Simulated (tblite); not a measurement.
## C7H14OSi: geometry relaxation (part 1 of 4)

System: C7H14OSi.
Method: GFN2-xTB geometry optimisation, gas phase (tblite 0.8.0).

It belongs to a series of runs on one base structure; here: H on C replaced by OC2H5.

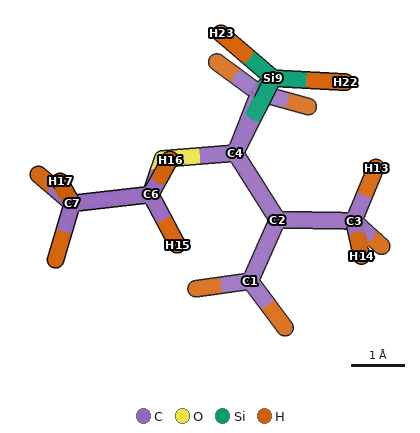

Figure 1. The input geometry (stick view, seen at a tilt; atoms are numbered from 1 in the order of the input).

Results in brief:

- outcome: converged
- total energy: −757.5972 eV
- hardware: 1 CPU thread, shared host
- wall time: 1.7 s
- peak memory: 0.18 GiB

Input file:
```
{"job": {"kind": "relax", "xc": "GFN2-xTB", "basis": "xTB"}, "charge": 0, "multiplicity": 1}
C     -0.794300    -1.992300     0.259800
C     -1.087400    -0.757500    -0.166200
C     -2.149800    -0.664900    -1.203900
C     -0.408300     0.470300     0.347700
O      0.865700     0.333300     0.889500
C      1.691600    -0.141900    -0.115000
C      3.123800    -0.318500     0.357800
C     -1.283000     1.465500     1.040400
Si    -0.612900     2.052400    -0.596700
H     -0.060400    -2.225000     1.014000
H     -1.348900    -2.843500    -0.163000
H     -3.027600    -1.261300    -0.790800
H     -2.496300     0.367300    -1.360500
H     -1.805000    -1.168500    -2.121700
H      1.319400    -1.053300    -0.550900
H      1.760100     0.661300    -0.894500
H      3.806600     0.246500    -0.304700
H      3.287600     0.076800     1.380700
H      3.436300    -1.382900     0.365100
H     -0.881300     1.927000     1.968300
H     -2.372800     1.151500     1.031800
H     -1.517000     2.120400    -1.746400
H      0.549200     2.964300    -0.553300
```

The first line tells a small driver script what to run in tblite; the rest is the geometry in Å.

Run as:
```bash
OMP_NUM_THREADS=1 python <driver script> task.json out
```

The program's output:
```
step      E/eV     max force
  0    -756.85780    2.173
  1    -757.11518    0.813
  2    -757.18816    0.732
  3    -757.23665    0.515
  4    -757.26793    0.372
  5    -757.29035    0.368
  6    -757.31084    0.347
  7    -757.32863    0.260
  8    -757.34636    0.282
  9    -757.36136    0.218
 10    -757.37387    0.221
 11    -757.38536    0.198
 12    -757.39661    0.266
 13    -757.40623    0.272
 14    -757.41406    0.176
 15    -757.42087    0.200
 16    -757.42760    0.187
 17    -757.43454    0.183
 18    -757.44109    0.193
 19    -757.44692    0.163
 20    -757.45243    0.183
 21    -757.45793    0.238
 22    -757.46279    0.208
 23    -757.46621    0.096
 24    -757.46850    0.092
 25    -757.47051    0.121
 26    -757.47274    0.152
 27    -757.47499    0.118
 28    -757.47687    0.080
 29    -757.47848    0.084
 30    -757.48029    0.111
 31    -757.48252    0.127
 32    -757.48491    0.120
 33    -757.48707    0.105
 34    -757.48898    0.092
 35    -757.49090    0.128
 36    -757.49308    0.114
 37    -757.49552    0.110
 38    -757.49824    0.121
 39    -757.50140    0.141
 40    -757.50514    0.179
 41    -757.50925    0.145
 42    -757.51344    0.142
 43    -757.51746    0.136
 44    -757.52048    0.185
 45    -757.52382    0.215
 46    -757.52785    0.125
 47    -757.53461    0.150
 48    -757.53972    0.173
 49    -757.54524    0.165
 50    -757.54860    0.141
 51    -757.55226    0.150
 52    -757.55668    0.178
 53    -757.56046    0.139
 54    -757.56389    0.121
 55    -757.56665    0.115
 56    -757.56978    0.124
 57    -757.57220    0.120
 58    -757.57432    0.114
 59    -757.57607    0.106
 60    -757.57847    0.094
 61    -757.58005    0.088
 62    -757.58197    0.078
 63    -757.58343    0.075
 64    -757.58466    0.076
 65    -757.58554    0.064
 66    -757.58617    0.045
 67    -757.58665    0.049
 68    -757.58709    0.055
 69    -757.58768    0.051
 70    -757.58864    0.070
 71    -757.58976    0.073
 72    -757.59081    0.070
 73    -757.59154    0.059
 74    -757.59209    0.043
 75    -757.59266    0.053
 76    -757.59327    0.060
 77    -757.59378    0.045
 78    -757.59417    0.042
 79    -757.59448    0.038
 80    -757.59479    0.052
 81    -757.59509    0.052
 82    -757.59533    0.036
 83    -757.59553    0.029
 84    -757.59572    0.026
 85    -757.59592    0.035
 86    -757.59613    0.032
 87    -757.59633    0.025
 88    -757.59651    0.026
 89    -757.59663    0.024
 90    -757.59673    0.025
 91    -757.59683    0.018
 92    -757.59692    0.019
 93    -757.59698    0.017
 94    -757.59703    0.013
 95    -757.59706    0.011
 96    -757.59709    0.013
 97    -757.59713    0.012
 98    -757.59716    0.010
```

Trajectory as extended XYZ (Å, eV, eV/Å), 35 of the 99 frames kept, from step=0 to step=98:
```
23
Properties=species:S:1:pos:R:3:forces:R:3 step=0 energy=-756.85780
C    -0.7943   -1.9923    0.2598   -0.2840  -0.0950  -0.1710
C    -1.0874   -0.7575   -0.1662    0.6150  -0.8040   0.8480
C    -2.1498   -0.6649   -1.2039   -1.4060  -0.4280   0.4200
C    -0.4083    0.4703    0.3477   -0.2210  -1.4770  -0.3070
O     0.8657    0.3333    0.8895   -0.3380  -0.5010   0.4030
C     1.6916   -0.1419   -0.1150    1.5230   1.0610  -0.4040
C     3.1238   -0.3185    0.3578    1.2320  -0.2550   0.5380
C    -1.2830    1.4655    1.0404   -1.6000   0.6410   0.8690
Si   -0.6129    2.0524   -0.5967    0.3680   1.8190  -1.1300
H    -0.0604   -2.2250    1.0140   -0.0470   0.1240  -0.0550
H    -1.3489   -2.8435   -0.1630    0.4510   0.4350   0.3120
H    -3.0276   -1.2613   -0.7908    0.8030   0.7020  -0.7660
H    -2.4963    0.3673   -1.3605    0.1330  -0.7160  -0.2290
H    -1.8050   -1.1685   -2.1217   -0.3070   0.5280   0.2410
H     1.3194   -1.0533   -0.5509   -0.2180  -0.3500  -0.2910
H     1.7601    0.6613   -0.8945   -0.4640  -0.4540  -0.0910
H     3.8066    0.2465   -0.3047   -0.2640  -0.4600   0.3520
H     3.2876    0.0768    1.3807   -0.3600  -0.2100  -0.5730
H     3.4363   -1.3829    0.3651   -0.2000   0.6490  -0.0100
H    -0.8813    1.9270    1.9683   -0.6040  -0.6650  -0.6780
H    -2.3728    1.1515    1.0318    1.3940   0.5380   0.5320
H    -1.5170    2.1204   -1.7464    0.2580   0.2190   0.1820
H     0.5492    2.9643   -0.5533   -0.4650  -0.3000   0.0080
23
Properties=species:S:1:pos:R:3:forces:R:3 step=3 energy=-757.23665
C    -0.7939   -2.0063    0.2666    0.1280  -0.2800   0.2110
C    -1.0878   -0.7868   -0.1469   -0.2090   0.4390   0.0030
C    -2.1751   -0.6783   -1.1833    0.2270   0.0150   0.0750
C    -0.4284    0.4495    0.3362    0.1580  -0.1020  -0.1920
O     0.8558    0.3022    0.8956   -0.0900  -0.2090  -0.1890
C     1.7423   -0.1241   -0.1228   -0.2960  -0.0860  -0.0180
C     3.1642   -0.3216    0.3715   -0.1970   0.0450  -0.0520
C    -1.3075    1.4895    1.0276    0.1850   0.0780  -0.2180
Si   -0.6122    2.1019   -0.6088   -0.1410   0.0010   0.0170
H    -0.0597   -2.2202    1.0136    0.1820  -0.0140   0.1620
H    -1.3322   -2.8354   -0.1517    0.0410  -0.2570   0.0350
H    -3.0152   -1.2427   -0.8203   -0.4670  -0.2130  -0.0380
H    -2.4934    0.3357   -1.3726   -0.0470   0.0270  -0.0460
H    -1.8248   -1.1382   -2.1066   -0.0830   0.1290  -0.0710
H     1.3240   -1.0482   -0.5585    0.3000   0.1490  -0.0610
H     1.7382    0.6492   -0.9089   -0.0920  -0.0290  -0.1170
H     3.8101    0.2274   -0.2922    0.4560   0.0240  -0.0770
H     3.2725    0.0718    1.3691   -0.0290   0.0910   0.2660
H     3.4328   -1.3662    0.3666    0.1300  -0.2010   0.0720
H    -0.9112    1.8957    1.9465   -0.1080  -0.1570   0.0440
H    -2.3340    1.1746    1.0650   -0.2290   0.1250   0.2660
H    -1.5077    2.1368   -1.7454    0.0450   0.2420  -0.0890
H     0.5384    2.9609   -0.5528    0.1340   0.1830   0.0180
23
Properties=species:S:1:pos:R:3:forces:R:3 step=6 energy=-757.31084
C    -0.7871   -2.0157    0.2831   -0.0050  -0.0190   0.0520
C    -1.1027   -0.7920   -0.1315   -0.0540  -0.1150  -0.0930
C    -2.1816   -0.6854   -1.1687   -0.2860  -0.0550  -0.1260
C    -0.4287    0.4455    0.3134   -0.1230   0.0390  -0.0340
O     0.8436    0.2699    0.8819    0.0050   0.0980  -0.0130
C     1.7424   -0.1226   -0.1304    0.1100  -0.0060  -0.1040
C     3.1685   -0.3168    0.3730    0.0750   0.0130   0.0350
C    -1.3055    1.4984    1.0052   -0.1190  -0.1470   0.2460
Si   -0.6186    2.1220   -0.6128    0.1380  -0.0470  -0.0630
H    -0.0403   -2.2195    1.0300    0.0050   0.0420  -0.0210
H    -1.3179   -2.8580   -0.1397    0.1460  -0.0120   0.1830
H    -3.0506   -1.2521   -0.8405   -0.0510  -0.0220  -0.0590
H    -2.4978    0.3268   -1.3797   -0.0480   0.0950   0.1480
H    -1.8393   -1.1143   -2.1088    0.0450  -0.0620  -0.0320
H     1.3559   -1.0404   -0.5741    0.0970  -0.2590  -0.2100
H     1.7198    0.6425   -0.9266    0.0250   0.0580   0.0050
H     3.8538    0.2165   -0.2870    0.0180  -0.0930   0.1900
H     3.2621    0.0769    1.3844   -0.0220  -0.0150  -0.1200
H     3.4425   -1.3726    0.3762   -0.0340   0.1550   0.0900
H    -0.9302    1.8678    1.9444    0.1820   0.0260   0.0910
H    -2.3386    1.1993    1.1041   -0.1030   0.0440  -0.0630
H    -1.5003    2.1725   -1.7579    0.0100   0.2110  -0.1060
H     0.5457    2.9782   -0.5508   -0.0120   0.0710   0.0070
23
Properties=species:S:1:pos:R:3:forces:R:3 step=9 energy=-757.36136
C    -0.7829   -2.0195    0.3023   -0.0260   0.0180  -0.0410
C    -1.1247   -0.8088   -0.1336   -0.0720  -0.0120  -0.1380
C    -2.2169   -0.6966   -1.1730    0.1170   0.0060  -0.0060
C    -0.4438    0.4423    0.2909   -0.1450  -0.1330   0.0890
O     0.8343    0.2548    0.8586    0.0210  -0.0230  -0.1830
C     1.7487   -0.1280   -0.1519    0.1010  -0.0930  -0.0740
C     3.1739   -0.3103    0.3770   -0.0190  -0.0200   0.0280
C    -1.3138    1.4888    1.0150    0.0950   0.1020  -0.0820
Si   -0.6111    2.1269   -0.6195   -0.1080  -0.0520   0.1680
H    -0.0212   -2.2108    1.0425   -0.0710   0.1690  -0.0940
H    -1.2872   -2.8848   -0.1030    0.0360  -0.0070   0.1430
H    -3.0933   -1.2669   -0.8649    0.0820   0.0310  -0.0670
H    -2.5104    0.3327   -1.3620   -0.0630  -0.1060   0.1520
H    -1.8469   -1.1046   -2.1168   -0.0990  -0.0280   0.0620
H     1.4013   -1.0640   -0.6147    0.0360   0.0500  -0.0140
H     1.7111    0.6449   -0.9404    0.1250   0.0040  -0.0040
H     3.8974    0.1985   -0.2585   -0.1170   0.0420   0.0650
H     3.2506    0.0828    1.3866   -0.0530   0.0680  -0.0250
H     3.4473   -1.3627    0.3990   -0.0620   0.0020   0.0850
H    -0.9178    1.8477    1.9558    0.1280  -0.0370  -0.0700
H    -2.3603    1.2254    1.1265    0.1070  -0.0190  -0.1310
H    -1.4895    2.2354   -1.7807    0.1330   0.1180   0.1260
H     0.5501    3.0038   -0.5478   -0.1430  -0.0820   0.0130
23
Properties=species:S:1:pos:R:3:forces:R:3 step=12 energy=-757.39661
C    -0.7851   -2.0182    0.3079   -0.0140  -0.0240  -0.0450
C    -1.1457   -0.8228   -0.1484    0.0610   0.0410   0.1380
C    -2.2333   -0.7047   -1.1780    0.0030  -0.0030   0.0390
C    -0.4669    0.4244    0.2825    0.2170   0.0570  -0.1420
O     0.8292    0.2410    0.8210   -0.0330  -0.1240   0.0480
C     1.7620   -0.1390   -0.1786   -0.1340   0.0850   0.0130
C     3.1734   -0.3089    0.3849   -0.0750  -0.0070   0.0370
C    -1.3096    1.4895    1.0188    0.0850  -0.0910  -0.0090
Si   -0.6172    2.1240   -0.6069   -0.0240   0.0340  -0.0590
H    -0.0155   -2.1776    1.0401    0.0600   0.1770   0.0490
H    -1.2628   -2.9081   -0.0577   -0.1160  -0.1190  -0.0230
H    -3.1117   -1.2751   -0.8899   -0.0050  -0.0860   0.0390
H    -2.5294    0.3267   -1.3277   -0.0580   0.0200  -0.0170
H    -1.8642   -1.1042   -2.1198   -0.0550   0.0220  -0.1190
H     1.4371   -1.0782   -0.6486   -0.0260   0.0710  -0.0280
H     1.7268    0.6469   -0.9520    0.1530  -0.0350  -0.1040
H     3.9115    0.1935   -0.2307   -0.0360   0.0850  -0.0900
H     3.2335    0.0983    1.3862   -0.1050   0.1030   0.1080
H     3.4422   -1.3575    0.4290   -0.0050  -0.1210   0.0800
H    -0.8878    1.8295    1.9551    0.0310  -0.0460  -0.0390
H    -2.3599    1.2411    1.1214    0.0980  -0.0080  -0.0190
H    -1.4643    2.2971   -1.7785    0.0010   0.0340   0.0890
H     0.5329    3.0093   -0.5427   -0.0220  -0.0670   0.0550
23
Properties=species:S:1:pos:R:3:forces:R:3 step=14 energy=-757.41406
C    -0.7870   -2.0206    0.3081    0.0200  -0.0470   0.0390
C    -1.1545   -0.8283   -0.1495    0.0260  -0.0410  -0.0120
C    -2.2404   -0.7094   -1.1778   -0.1130  -0.0150  -0.0220
C    -0.4669    0.4177    0.2687    0.1130   0.0510  -0.1250
O     0.8250    0.2237    0.8025    0.0440  -0.0210   0.1090
C     1.7636   -0.1406   -0.1925    0.0430   0.0270   0.0390
C     3.1689   -0.3087    0.3927    0.0120   0.0150   0.0500
C    -1.2991    1.4847    1.0177    0.0380  -0.1430   0.0420
Si   -0.6235    2.1247   -0.6017    0.0990   0.0270  -0.1170
H    -0.0097   -2.1440    1.0405    0.0380   0.0790   0.0340
H    -1.2575   -2.9280   -0.0326   -0.0670   0.0280  -0.0060
H    -3.1199   -1.2853   -0.9015    0.0110  -0.0990   0.0880
H    -2.5447    0.3224   -1.3090   -0.0380   0.0360  -0.0700
H    -1.8797   -1.1012   -2.1282   -0.0180   0.0870  -0.0600
H     1.4542   -1.0792   -0.6693   -0.0700   0.0190  -0.0710
H     1.7480    0.6454   -0.9665    0.0740  -0.0100  -0.0490
H     3.9133    0.1966   -0.2207   -0.1020  -0.0360  -0.0050
H     3.2150    0.1148    1.3925   -0.1090   0.0230  -0.0130
H     3.4376   -1.3620    0.4524   -0.0320   0.0720   0.0660
H    -0.8683    1.8152    1.9506    0.0310  -0.0260   0.0360
H    -2.3500    1.2486    1.1162    0.0260  -0.0500   0.0390
H    -1.4498    2.3345   -1.7696   -0.1580   0.0080  -0.0620
H     0.5206    3.0061   -0.5354    0.1300   0.0160   0.0720
23
Properties=species:S:1:pos:R:3:forces:R:3 step=17 energy=-757.43454
C    -0.7873   -2.0248    0.3126   -0.0120   0.0960   0.0290
C    -1.1594   -0.8375   -0.1575    0.0160   0.0080  -0.1820
C    -2.2574   -0.7153   -1.1796    0.0160   0.0010  -0.0100
C    -0.4541    0.4125    0.2418   -0.1190  -0.0850   0.0760
O     0.8276    0.2048    0.7912    0.0310   0.0980  -0.1490
C     1.7702   -0.1416   -0.2031    0.0600  -0.0780  -0.0510
C     3.1622   -0.3064    0.4066   -0.0180   0.0150  -0.0020
C    -1.2798    1.4651    1.0165    0.0190   0.0760  -0.0880
Si   -0.6187    2.1271   -0.6090    0.0460  -0.0210   0.0000
H     0.0003   -2.0998    1.0443   -0.0370  -0.0850  -0.0370
H    -1.2617   -2.9423   -0.0063    0.0340   0.1380   0.0820
H    -3.1253   -1.3095   -0.9002    0.0430  -0.0230   0.0420
H    -2.5669    0.3198   -1.2991   -0.0480  -0.0670  -0.0110
H    -1.8999   -1.0851   -2.1433   -0.0350   0.0770   0.0410
H     1.4617   -1.0738   -0.6981   -0.0200   0.0180  -0.0130
H     1.7802    0.6419   -0.9842   -0.0430   0.0150   0.1140
H     3.9015    0.1960   -0.2122    0.0230  -0.0570   0.0420
H     3.1807    0.1363    1.3990   -0.0430   0.0100  -0.0260
H     3.4286   -1.3581    0.4868   -0.0030   0.0710   0.0680
H    -0.8434    1.7950    1.9492    0.0190  -0.0800  -0.0240
H    -2.3344    1.2461    1.1160    0.0410  -0.1030   0.0520
H    -1.4571    2.3722   -1.7664   -0.1000  -0.0370   0.0090
H     0.5276    3.0043   -0.5174    0.1280   0.0130   0.0380
23
Properties=species:S:1:pos:R:3:forces:R:3 step=20 energy=-757.45243
C    -0.7893   -2.0155    0.3200   -0.0050   0.0590  -0.0340
C    -1.1600   -0.8434   -0.1846    0.0320   0.1000   0.0860
C    -2.2745   -0.7214   -1.1833    0.0430   0.0040   0.0000
C    -0.4545    0.4016    0.2214    0.0380   0.1340  -0.0910
O     0.8316    0.2006    0.7627   -0.0780   0.0290  -0.0220
C     1.7809   -0.1498   -0.2208   -0.1020   0.0420  -0.0280
C     3.1538   -0.3026    0.4197   -0.0150  -0.0140  -0.0180
C    -1.2620    1.4547    1.0070   -0.0390   0.0490  -0.0330
Si   -0.6059    2.1280   -0.6193   -0.0020   0.0310  -0.0110
H     0.0055   -2.0702    1.0436   -0.0100  -0.0820  -0.0060
H    -1.2616   -2.9386    0.0305   -0.0250   0.0030   0.0270
H    -3.1245   -1.3361   -0.8935    0.0350   0.0030  -0.0120
H    -2.5965    0.3101   -1.2898   -0.0840  -0.0170   0.0540
H    -1.9233   -1.0611   -2.1561   -0.0230  -0.0340  -0.0700
H     1.4671   -1.0706   -0.7294    0.0380  -0.0600  -0.0050
H     1.8048    0.6426   -0.9874   -0.0460   0.0720  -0.0190
H     3.8971    0.1876   -0.1978    0.1470  -0.0080   0.0280
H     3.1417    0.1595    1.4018   -0.0020   0.0530   0.0050
H     3.4206   -1.3468    0.5306    0.0300  -0.0790   0.0660
H    -0.8158    1.7640    1.9437    0.0230  -0.0680  -0.0740
H    -2.3139    1.2296    1.1228    0.0220  -0.0530   0.0120
H    -1.4766    2.4025   -1.7591    0.0460  -0.0720   0.1620
H     0.5506    3.0022   -0.4952   -0.0250  -0.0940  -0.0190
23
Properties=species:S:1:pos:R:3:forces:R:3 step=23 energy=-757.46621
C    -0.7909   -2.0008    0.3233    0.0140  -0.0380   0.0010
C    -1.1594   -0.8368   -0.1999   -0.0320  -0.0060   0.0330
C    -2.2837   -0.7260   -1.1872   -0.0310   0.0110  -0.0220
C    -0.4536    0.4082    0.1925    0.0540   0.0300  -0.0740
O     0.8270    0.2012    0.7345    0.0430  -0.0150   0.0770
C     1.7823   -0.1525   -0.2400    0.0690   0.0520   0.0250
C     3.1467   -0.3010    0.4288    0.0350  -0.0020   0.0070
C    -1.2524    1.4532    0.9936   -0.0260  -0.0670   0.0440
Si   -0.5957    2.1341   -0.6263   -0.0170   0.0640   0.0500
H     0.0082   -2.0568    1.0415    0.0200  -0.0040   0.0090
H    -1.2642   -2.9326    0.0667   -0.0820   0.0190  -0.0470
H    -3.1185   -1.3582   -0.8911    0.0320  -0.0290  -0.0250
H    -2.6337    0.2982   -1.2731   -0.0490   0.0210   0.0460
H    -1.9470   -1.0444   -2.1737    0.0050  -0.0260  -0.0090
H     1.4788   -1.0748   -0.7565    0.0410   0.0280   0.0250
H     1.8175    0.6526   -0.9931   -0.0220  -0.0030  -0.0820
H     3.9130    0.1762   -0.1779    0.0190  -0.0640   0.0670
H     3.1088    0.1854    1.4014    0.0210   0.0150  -0.0640
H     3.4160   -1.3439    0.5771   -0.0550   0.0290   0.0110
H    -0.7883    1.7283    1.9293    0.0450   0.0260   0.0030
H    -2.2954    1.2090    1.1305   -0.0660   0.0120  -0.0320
H    -1.4880    2.4201   -1.7329   -0.0430  -0.0210  -0.0040
H     0.5679    2.9886   -0.4798    0.0230  -0.0320  -0.0410
23
Properties=species:S:1:pos:R:3:forces:R:3 step=26 energy=-757.47274
C    -0.7910   -1.9972    0.3232   -0.0350   0.0110  -0.0090
C    -1.1598   -0.8330   -0.2023    0.0350  -0.0280  -0.0720
C    -2.2878   -0.7256   -1.1902    0.0120  -0.0060   0.0330
C    -0.4461    0.4141    0.1758   -0.0500  -0.0840   0.1170
O     0.8303    0.2021    0.7311    0.0240   0.0250  -0.0830
C     1.7886   -0.1465   -0.2441    0.0200  -0.0050  -0.0250
C     3.1472   -0.3004    0.4323    0.0040   0.0270   0.0100
C    -1.2515    1.4458    0.9922    0.0290  -0.0070   0.0040
Si   -0.5959    2.1445   -0.6220   -0.0600  -0.0060   0.0460
H     0.0105   -2.0561    1.0408   -0.0250   0.0000  -0.0410
H    -1.2784   -2.9248    0.0719   -0.0400   0.0410  -0.0200
H    -3.1106   -1.3708   -0.8921   -0.0110  -0.0420  -0.0200
H    -2.6545    0.2953   -1.2619   -0.0020  -0.0300   0.0130
H    -1.9547   -1.0407   -2.1809    0.0080   0.0440   0.0510
H     1.4875   -1.0709   -0.7602    0.0340   0.0430   0.0290
H     1.8181    0.6559   -1.0037    0.0200  -0.0350   0.0090
H     3.9250    0.1639   -0.1644    0.0620  -0.0220  -0.0270
H     3.1007    0.1985    1.3952    0.0340   0.0390   0.0430
H     3.4070   -1.3419    0.5960   -0.0590  -0.0150   0.0140
H    -0.7740    1.7177    1.9228   -0.0220   0.0050   0.0090
H    -2.2958    1.2006    1.1295    0.0130   0.0230  -0.0140
H    -1.4997    2.4185   -1.7212   -0.0320   0.0020  -0.0240
H     0.5801    2.9782   -0.4805    0.0400   0.0210  -0.0410
```

Hardware used: one thread of Arm Neoverse N1. The machine was shared with other jobs.
